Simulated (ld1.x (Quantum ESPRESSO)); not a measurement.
# A PAW potential for Au, from input to tests

Aim: build the potential from the settings below, then test how well it stands in for the atom: other configurations, scattering, ghost states and the plane-wave cutoff that it needs.

Method: ld1.x (Quantum ESPRESSO) 7.5, PBE, scalar-relativistic.

## 1. Settings

Typed settings, in words:

| Property | Result |
| --- | --- |
| element | gold (Au, Z = 79) |
| type | PAW |
| frozen core | [Kr] 4d10 4f14 5s2 |
| valence charge | 17 |
| reference configuration | 5p6 5d10 6s0.75 6p0.25 |
| partial waves | 6s (bound): rcut 1.90, rcutus 2.35 bohr; 6s channel at -0.1 Ry: rcut 1.90, rcutus 2.35 bohr; 5p (bound): rcut 1.40, rcutus 1.65 bohr; 6p (bound): rcut 1.40, rcutus 1.65 bohr; 5d (bound): rcut 2.35, rcutus 2.70 bohr; 5d channel at 1.45 Ry: rcut 2.35, rcutus 2.70 bohr |
| local potential | all-electron potential smoothed inside 1.75 bohr (lloc = -1) |
| core correction | Bessel-smoothed model core, default radius (core density twice the valence density) |
| augmentation charge | PSQ, inside the norm-conserving radii |

An earlier all-electron run gives the scale for the radii.

All-electron outer shells of the reference configuration (PBE, scalar-relativistic, ld1.x):

| shell | level (eV) | outermost node (bohr) | outermost maximum (bohr) |
| --- | --- | --- | --- |
| 5s | -108.98 | 0.48 | 0.84 |
| 4f | -81.73 | – | 0.37 |
| 5p | -60.40 | 0.52 | 0.96 |
| 5d | -7.48 | 0.56 | 1.21 |
| 6s | -6.22 | 1.11 | 2.29 |
| 6p | -1.12 | 1.32 | 3.60 |

## 2. Generating the potential

Input file Au.in:

```
 &input
   title='Au', zed=79., rel=1, dft='PBE', iswitch=3,
   config='[Xe] 4f14 5d10 6s0.75 6p0.25',
   nld=3, rlderiv=2.95, eminld=-6.0, emaxld=5.0, deld=0.02
 /
 &inputp
   pseudotype=3, lpaw=.true., tm=.true., lloc=-1, rcloc=1.75,
   nlcc=.true., new_core_ps=.true.,
   which_augfun='PSQ', rmatch_augfun_nc=.true.,
   file_pseudopw='Au.UPF', file_wfcaegen='ae.wfc', file_wfcncgen='nc.wfc', file_beta='beta', file_chi='chi', file_wfcusgen='us.wfc'
 /
6
6S  1  0   0.75   0.00  1.90  2.35  0.0
6S  1  0   0.00  -0.10  1.90  2.35  0.0
5P  2  1   6.00   0.00  1.40  1.65  0.0
6P  3  1   0.25   0.00  1.40  1.65  0.0
5D  3  2  10.00   0.00  2.35  2.70  0.0
5D  3  2   0.00   1.45  2.35  2.70  0.0
 &test
   configts(1)='5p6 5d10 6s0.75 6p0.25'
 /
```

Started as:

```
ld1.x < Au.in > Au.out
```

Output in Au.out (without the banner and most projector matrices):

```text
     Program LD1 v.7.5
     --------------------------- All-electron run ----------------------------

     Au
     scalar relativistic calculation

     atomic number is 79.00
     dft =PBE   lsd =0 sic =0 latt =0  beta=0.20 tr2=1.0E-14
     Exchange-correlation= PBE
                           (   1   4   3   4   0   0   0)
     mesh =1279 r(mesh) = 100.03820 a.u. xmin = -7.00 dx = 0.01250
     1 Ry =  13.60569312 eV, c = 137.03599908

     n l     nl                  e(Ry)          e(Ha)          e(eV)
     1 0     1S 1( 2.00)     -5937.8959     -2968.9479    -80789.1890
     2 0     2S 1( 2.00)     -1047.6887      -523.8444    -14254.5312
     2 1     2P 1( 6.00)      -905.5796      -452.7898    -12321.0384
     3 0     3S 1( 2.00)      -247.3141      -123.6571     -3364.8803
     3 1     3P 1( 6.00)      -206.1039      -103.0520     -2804.1867
     4 0     4S 1( 2.00)       -53.7144       -26.8572      -730.8217
     4 1     4P 1( 6.00)       -40.2046       -20.1023      -547.0118
     3 2     3D 1(10.00)      -162.1309       -81.0655     -2205.9034
     5 0     5S 1( 2.00)        -8.0100        -4.0050      -108.9817
     5 1     5P 1( 6.00)        -4.4396        -2.2198       -60.4033
     4 2     4D 1(10.00)       -23.9975       -11.9987      -326.5020
     4 3     4F 1(14.00)        -6.0068        -3.0034       -81.7267
     5 2     5D 1(10.00)        -0.5496        -0.2748        -7.4773
     6 0     6S 1( 0.75)        -0.4572        -0.2286        -6.2199
     6 1     6P 1( 0.25)        -0.0821        -0.0410        -1.1169

     final scf error:  5.3E-15 reached in  34 iterations

     Etot =  -38023.658282 Ry,  -19011.829141 Ha, -517338.226001 eV

     Ekin =   42555.781229 Ry,   21277.890615 Ha,  579000.900014 eV
     Encl =  -94623.832371 Ry,  -47311.916186 Ha,-1287422.825367 eV
     Eh   =   14768.922600 Ry,    7384.461300 Ha,  200941.428653 eV
     Exc  =    -724.529740 Ry,    -362.264870 Ha,   -9857.729301 eV

     normalization and overlap integrals

     s(1S/1S) =  1.000000  <r> =   0.0169  <r2> =    0.0004  r(max) =   0.0104
     s(2S/2S) =  1.000000  <r> =   0.0711  <r2> =    0.0060  r(max) =   0.0604
     s(2P/2P) =  1.000000  <r> =   0.0642  <r2> =    0.0050  r(max) =   0.0501
     s(3S/3S) =  1.000000  <r> =   0.1838  <r2> =    0.0386  r(max) =   0.1704
     s(3P/3P) =  1.000000  <r> =   0.1851  <r2> =    0.0397  r(max) =   0.1683
     s(4S/4S) =  1.000000  <r> =   0.4070  <r2> =    0.1869  r(max) =   0.3841
     s(4P/4P) =  1.000000  <r> =   0.4335  <r2> =    0.2136  r(max) =   0.4038
     s(3D/3D) =  1.000000  <r> =   0.1677  <r2> =    0.0329  r(max) =   0.1378
     s(5S/5S) =  1.000000  <r> =   0.9271  <r2> =    0.9646  r(max) =   0.8441
     s(5P/5P) =  1.000000  <r> =   1.0732  <r2> =    1.3040  r(max) =   0.9565
     s(4D/4D) =  1.000000  <r> =   0.4584  <r2> =    0.2428  r(max) =   0.4088
     s(4F/4F) =  1.000000  <r> =   0.4987  <r2> =    0.3015  r(max) =   0.3746
     s(5D/5D) =  1.000000  <r> =   1.6122  <r2> =    3.1484  r(max) =   1.2129
     s(6S/6S) =  1.000000  <r> =   2.8415  <r2> =    9.3301  r(max) =   2.2946
     s(6P/6P) =  1.000000  <r> =   5.0780  <r2> =   31.5222  r(max) =   3.5986

     ------------------------ End of All-electron run ------------------------

     --------------------- Generating PAW atomic setup --------------------

      Generating local potential from pseudized AE potential:
      Matching radius rcloc =   1.7500

      Local pseudo, rcloc= 1.743 Estimated cut-off energy=     8.40 Ry

      Computing core charge for nlcc:

       r > 0.77 : true rho core
      Core charge pseudized with two Bessel functions
      Integrated core pseudo-charge :  28.56
      Wfc-us  6S rcutus= 2.353  Estimated cut-off energy=     8.08 Ry
      Wfc-us  6S rcutus= 2.353  Estimated cut-off energy=     8.62 Ry
      Wfc-us  5P rcutus= 1.658  Estimated cut-off energy=    31.15 Ry
      Wfc-us  6P rcutus= 1.658  Estimated cut-off energy=    56.87 Ry
      Wfc-us  5D rcutus= 2.733  Estimated cut-off energy=    16.03 Ry
      Wfc-us  5D rcutus= 2.733  Estimated cut-off energy=    13.93 Ry

     Required augmentation: PSQ   radius:    2.700000

     Q pseudized with Bessel functions
     Expected ecutrho=     217.6642 due to l1=  1   l2=  2

     Estimated PAW energy = -898.514322 Ryd

     The PAW screened D coefficients
     1.37845     1.20625     0.00000     0.00000     0.00000     0.00000
     1.20625     1.05602     0.00000     0.00000     0.00000     0.00000
     0.00000     0.00000    -0.71746     0.36209     0.00000     0.00000
     0.00000     0.00000     0.36209     0.02437     0.00000     0.00000
     0.00000     0.00000     0.00000     0.00000    -0.59519    -0.01529
     0.00000     0.00000     0.00000     0.00000    -0.01529     0.27119

     The PAW descreened D coefficients (US)
     0.93890     0.79559     0.00000     0.00000     0.00000     0.00000
     0.79559     0.67387     0.00000     0.00000     0.00000     0.00000
     0.00000     0.00000    -0.05438    -0.75048     0.00000     0.00000
     0.00000     0.00000    -0.75048    -0.61938     0.00000     0.00000
     0.00000     0.00000     0.00000     0.00000     4.33768     2.88805
     0.00000     0.00000     0.00000     0.00000     2.88805     1.99802

     ------------------- End of pseudopotential generation -------------------

     [... the all-electron block is printed once more ...]


     Computing logarithmic derivative in   2.96484
     Computing logarithmic derivative in   2.96484
     Computing the partial wave expansion
     R is outside the sphere for l=    0 j= 0.00
     R is outside the sphere for l=    0 j= 0.00
     R is outside the sphere for l=    1 j= 0.00
     R is outside the sphere for l=    1 j= 0.00
     R is outside the sphere for l=    2 j= 0.00
     R is outside the sphere for l=    2 j= 0.00

     ---------------------- Testing the pseudopotential ----------------------

     Au
     scalar relativistic calculation

     atomic number is 79.00   valence charge is 17.00
     dft = SLA  PW   PBX  PBC   lsd =0 sic =0 latt =0  beta=0.20 tr2=1.0E-14
     mesh =1279 r(mesh) = 100.03820 xmin = -7.00 dx = 0.01250

     n l     nl             e AE (Ry)        e PS (Ry)    De AE-PS (Ry)
     2 1     5P   1( 6.00)       -4.43956       -4.43957        0.00001
     3 2     5D   1(10.00)       -0.54957       -0.54958        0.00001
     1 0     6S   1( 0.75)       -0.45715       -0.45717        0.00001
     3 1     6P   1( 0.25)       -0.08209       -0.08210        0.00001

     eps = 3.0E-15  iter =  6

     Etot =  -38023.658282 Ry,  -19011.829141 Ha, -517338.226001 eV
     Etotps =  -898.514314 Ry,    -449.257157 Ha,  -12224.910029 eV

     Ekin =     366.497000 Ry,     183.248500 Ha,    4986.445714 eV
     Encl =    -718.758788 Ry,    -359.379394 Ha,   -9779.211502 eV
     Ehrt =     178.277218 Ry,      89.138609 Ha,    2425.585117 eV
     Ecxc =    -724.529744 Ry,    -362.264872 Ha,   -9857.729358 eV
     (Ecc =    -113.638920 Ry,     -56.819460 Ha,   -1546.136267 eV)

     ---------------------- End of pseudopotential test ----------------------
```

Wall time 2.3 s (1 thread of Neoverse-V2, shared host). (Generation and the later configuration tests together.)

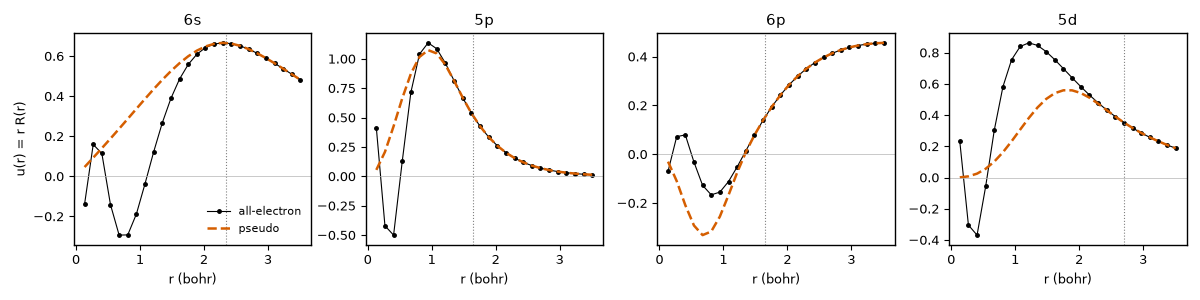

Bound waves of the atom and their pseudo partners (6s, 5p, 6p, 5d), with the matching radii dotted. The curves join 26 sampled radii, too few to resolve the innermost nodes.

## 3. Transferability test

Input file Au.test.in:

```
 &input
   title='Au', zed=79., rel=1, dft='PBE', iswitch=2,
   config='[Xe] 4f14 5d10 6s0.75 6p0.25'
 /
 &test
   file_pseudo='Au.UPF', nconf=8,
   configts(1)='5p6 5d10 6s0.75 6p0.25',
   configts(2)='5p6 5d10 6s1 6p0',
   configts(3)='5p6 5d10 6s0 6p0',
   configts(4)='5p6 5d9 6s0 6p0',
   configts(5)='5p6 5d9 6s1 6p1',
   configts(6)='5p5 5d10 6s1 6p0',
   configts(7)='5p6 5d10 6s0.5 6p0',
   configts(8)='5p6 5d9 6s2 6p0'
 /
```

Started as:

```
ld1.x < Au.test.in > Au.test.out
```

Au.test.out, the pseudopotential blocks:

```text
     ---------------------- Testing the pseudopotential ----------------------

     Au
     scalar relativistic calculation

     atomic number is 79.00   valence charge is 17.00
     dft =SLA  PW   PBX  PBC   lsd =0 sic =0 latt =0  beta=0.20 tr2=1.0E-14
     mesh =1279 r(mesh) = 100.03820 xmin = -7.00 dx = 0.01250

     n l     nl             e AE (Ry)        e PS (Ry)    De AE-PS (Ry)
     2 1     5P   1( 6.00)       -4.43956       -4.43957        0.00001
     3 2     5D   1(10.00)       -0.54957       -0.54958        0.00001
     1 0     6S   1( 0.75)       -0.45715       -0.45717        0.00001
     3 1     6P   1( 0.25)       -0.08209       -0.08210        0.00001

     eps = 3.0E-15  iter =  6

     Etot =  -38023.658282 Ry,  -19011.829141 Ha, -517338.226001 eV
     Etotps =  -898.514314 Ry,    -449.257157 Ha,  -12224.910029 eV

     Ekin =     366.497000 Ry,     183.248500 Ha,    4986.445714 eV
     Encl =    -718.758788 Ry,    -359.379394 Ha,   -9779.211502 eV
     Ehrt =     178.277218 Ry,      89.138609 Ha,    2425.585117 eV
     Ecxc =    -724.529744 Ry,    -362.264872 Ha,   -9857.729358 eV
     (Ecc =    -113.638920 Ry,     -56.819460 Ha,   -1546.136267 eV)

     ---------------------- End of pseudopotential test ----------------------

     ---------------------- Testing the pseudopotential ----------------------

     Au
     [...]
     n l     nl             e AE (Ry)        e PS (Ry)    De AE-PS (Ry)
     2 1     5P   1( 6.00)       -4.39388       -4.39423        0.00035
     3 2     5D   1(10.00)       -0.50544       -0.50551        0.00007
     1 0     6S   1( 1.00)       -0.42349       -0.42348       -0.00002
     3 1     6P   1( 0.00)       -0.05661       -0.05661        0.00000

     eps = 8.9E-15  iter = 13

     Etot =  -38023.750736 Ry,  -19011.875368 Ha, -517339.483893 eV
     Etotps =  -898.606784 Ry,    -449.303392 Ha,  -12226.168147 eV
     dEtot_ae =      -0.092453 Ry
     dEtot_ps =      -0.092470 Ry,   Delta E=       0.000017 Ry

     [...]
     ---------------------- End of pseudopotential test ----------------------

     ---------------------- Testing the pseudopotential ----------------------

     Au
     [...]
     n l     nl             e AE (Ry)        e PS (Ry)    De AE-PS (Ry)
     2 1     5P   1( 6.00)       -5.02315       -5.02305       -0.00010
     3 2     5D   1(10.00)       -1.12658       -1.12651       -0.00007
     1 0     6S   1( 0.00)       -0.97100       -0.97120        0.00020
     3 1     6P   1( 0.00)       -0.49333       -0.49385        0.00052

     eps = 6.2E-15  iter = 18

     Etot =  -38023.059216 Ry,  -19011.529608 Ha, -517330.075284 eV
     Etotps =  -897.914922 Ry,    -448.957461 Ha,  -12216.754880 eV
     dEtot_ae =       0.599067 Ry
     dEtot_ps =       0.599392 Ry,   Delta E=      -0.000326 Ry

     [...]
     ---------------------- End of pseudopotential test ----------------------

     ---------------------- Testing the pseudopotential ----------------------

     Au
     [...]
     n l     nl             e AE (Ry)        e PS (Ry)    De AE-PS (Ry)
     2 1     5P   1( 6.00)       -5.97514       -5.98301        0.00787  !
     3 2     5D   1( 9.00)       -2.00902       -2.01129        0.00227
     1 0     6S   1( 0.00)       -1.67262       -1.67329        0.00067
     3 1     6P   1( 0.00)       -1.07406       -1.08236        0.00830  !

     eps = 5.5E-15  iter = 12

     Etot =  -38021.500442 Ry,  -19010.750221 Ha, -517308.867094 eV
     Etotps =  -896.355024 Ry,    -448.177512 Ha,  -12195.531383 eV
     dEtot_ae =       2.157840 Ry
     dEtot_ps =       2.159291 Ry,   Delta E=      -0.001451 Ry

     [...]
     ---------------------- End of pseudopotential test ----------------------

     ---------------------- Testing the pseudopotential ----------------------

     Au
     [...]
     n l     nl             e AE (Ry)        e PS (Ry)    De AE-PS (Ry)
     2 1     5P   1( 6.00)       -4.75440       -4.75454        0.00014
     3 2     5D   1( 9.00)       -0.80785       -0.80524       -0.00260
     1 0     6S   1( 1.00)       -0.59863       -0.59658       -0.00205
     3 1     6P   1( 1.00)       -0.15364       -0.15372        0.00008

     eps = 7.3E-15  iter = 23

     Etot =  -38023.199732 Ry,  -19011.599866 Ha, -517331.987110 eV
     Etotps =  -898.056419 Ry,    -449.028210 Ha,  -12218.680047 eV
     dEtot_ae =       0.458550 Ry
     dEtot_ps =       0.457895 Ry,   Delta E=       0.000655 Ry

     [...]
     ---------------------- End of pseudopotential test ----------------------

     ---------------------- Testing the pseudopotential ----------------------

     Au
     [...]
     n l     nl             e AE (Ry)        e PS (Ry)    De AE-PS (Ry)
     2 1     5P   1( 5.00)       -5.36251       -5.38882        0.02631  !
     3 2     5D   1(10.00)       -1.36496       -1.37171        0.00674  !
     1 0     6S   1( 1.00)       -1.06786       -1.06822        0.00036
     3 1     6P   1( 0.00)       -0.54629       -0.55186        0.00557  !

     eps = 1.6E-15  iter = 16

     Etot =  -38018.892074 Ry,  -19009.446037 Ha, -517273.378440 eV
     Etotps =  -893.729271 Ry,    -446.864636 Ha,  -12159.806197 eV
     dEtot_ae =       4.766208 Ry
     dEtot_ps =       4.785043 Ry,   Delta E=      -0.018836 Ry

     [...]
     ---------------------- End of pseudopotential test ----------------------

     ---------------------- Testing the pseudopotential ----------------------

     Au
     [...]
     n l     nl             e AE (Ry)        e PS (Ry)    De AE-PS (Ry)
     2 1     5P   1( 6.00)       -4.69707       -4.69709        0.00002
     3 2     5D   1(10.00)       -0.80563       -0.80561       -0.00002
     1 0     6S   1( 0.50)       -0.68907       -0.68915        0.00008
     3 1     6P   1( 0.00)       -0.26240       -0.26252        0.00012

     eps = 6.4E-15  iter = 15

     Etot =  -38023.473458 Ry,  -19011.736729 Ha, -517335.711335 eV
     Etotps =  -898.329390 Ry,    -449.164695 Ha,  -12222.394006 eV
     dEtot_ae =       0.184825 Ry
     dEtot_ps =       0.184924 Ry,   Delta E=      -0.000100 Ry

     [...]
     ---------------------- End of pseudopotential test ----------------------

     ---------------------- Testing the pseudopotential ----------------------

     Au
     [...]
     n l     nl             e AE (Ry)        e PS (Ry)    De AE-PS (Ry)
     2 1     5P   1( 6.00)       -4.59597       -4.60179        0.00582  !
     3 2     5D   1( 9.00)       -0.65775       -0.65906        0.00130
     1 0     6S   1( 2.00)       -0.48970       -0.48944       -0.00025
     3 1     6P   1( 0.00)       -0.08110       -0.08153        0.00043

     eps = 3.4E-15  iter = 16

     Etot =  -38023.626286 Ry,  -19011.813143 Ha, -517337.790677 eV
     Etotps =  -898.481808 Ry,    -449.240904 Ha,  -12224.467753 eV
     dEtot_ae =       0.031996 Ry
     dEtot_ps =       0.032507 Ry,   Delta E=      -0.000511 Ry

     [...]
     ---------------------- End of pseudopotential test ----------------------
```

The tests as a table, with energies relative to 5p6 5d10 6s0.75 6p0.25.

| valence configuration | charge | ΔE all-electron (eV) | error AE − PS (meV) |
| --- | --- | --- | --- |
| 5p6 5d10 6s1 6p0 | 0 | -1.258 | +0.2 |
| 5p6 5d10 6s0 6p0 | +1 | 8.151 | -4.4 |
| 5p6 5d9 6s0 6p0 | +2 | 29.359 | -20 |
| 5p6 5d9 6s1 6p1 | 0 | 6.239 | +8.9 |
| 5p5 5d10 6s1 6p0 | +1 | 64.848 | -256 |
| 5p6 5d10 6s0.5 6p0 | +0.5 | 2.515 | -1.4 |
| 5p6 5d9 6s2 6p0 | 0 | 0.435 | -7.0 |

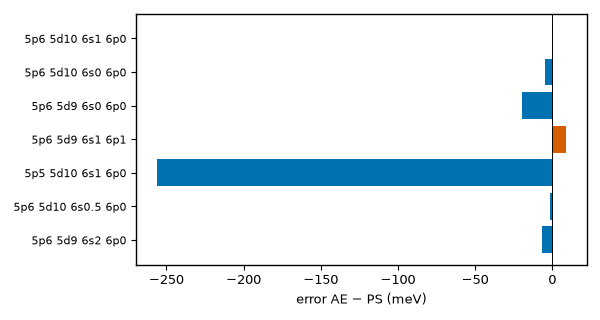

Error of the potential in each test configuration.

## 4. Does it scatter like the atom?

Taken from the files of the generation run. The phase is arctan(r·u′/u) with u = r·R, unwrapped, with energies in Ry. A pole is an energy at which the radial function vanishes at the test radius. The pseudo phase is shifted by a multiple of π to meet the all-electron one at the reference energy. Levels narrower than the energy grid can be missing from the poles. Left out: p, where the overlap operator is not positive , so their phases aren't trusted. The last column is the largest difference on the grid between −1 and +1 Ry.

```tsv
channel	radius (bohr)	reference (Ry)	poles AE	poles PS	window around the reference with phases within 0.05 rad (Ry)	largest difference near zero (rad)
s	2.96	-0.46	0.65	-4.21, 0.65	-4.2 to 3.2	0.000
d	2.96	-0.55	-0.38, 4.31	-0.38, 4.07	the whole range	0.003
```

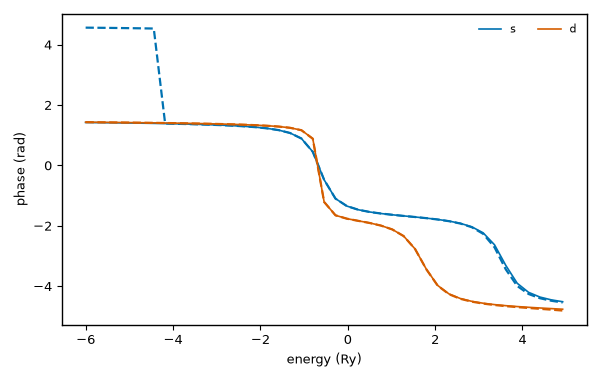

All-electron (solid) and pseudo (dashed) phases against energy.

## 5. Cutoff and ghost test in a Bessel basis

A separate test, outside the generator: the pseudo-atom's Hamiltonian at the reference potential is diagonalised in spherical Bessel functions j_l(qr) that vanish at 20 bohr, with q² up to the cutoff.

No cutoffs are read. The overlap operator is not positive in p (lowest eigenvalue -10.090), so the test is not defined there. Ghost test: ghost state, bound below the all-electron valence or empty levels of the same l: s at -56.3 eV (p not tested).

## 6. What came out

| quantity | value |
| --- | --- |
| cutoffs | not determined |
| bound ghosts | s at -56.35 eV |
| largest test error (AE − PS) | -256 meV, for 5p5 5d10 6s1 6p0 |
| largest phase difference near zero energy, channels read | 0.003 rad |
| lowest eigenvalue of the overlap (Bessel basis) | -10.090 (p) |
| density cutoff estimated by the generator | 218 Ry |

In words: It has a bound ghost (s), a state that the atom doesn't have, and that rules the file out. The overlap operator is not positive definite in p, so a plane-wave run would break down once the basis is large enough. By total energies transferability is poor: the largest error is 256 meV on 64.8 eV, for 5p5 5d10 6s1 6p0. That test lies far up in energy; among those under 40 eV, nearer to bonding, the largest error is 20 meV. No cutoffs are read. Near zero energy the phases of the channels with partial waves that could be evaluated agree within 0.003 rad. The pseudo curves have a pole with no partner nearby in the atom's: s at -4.21 Ry.
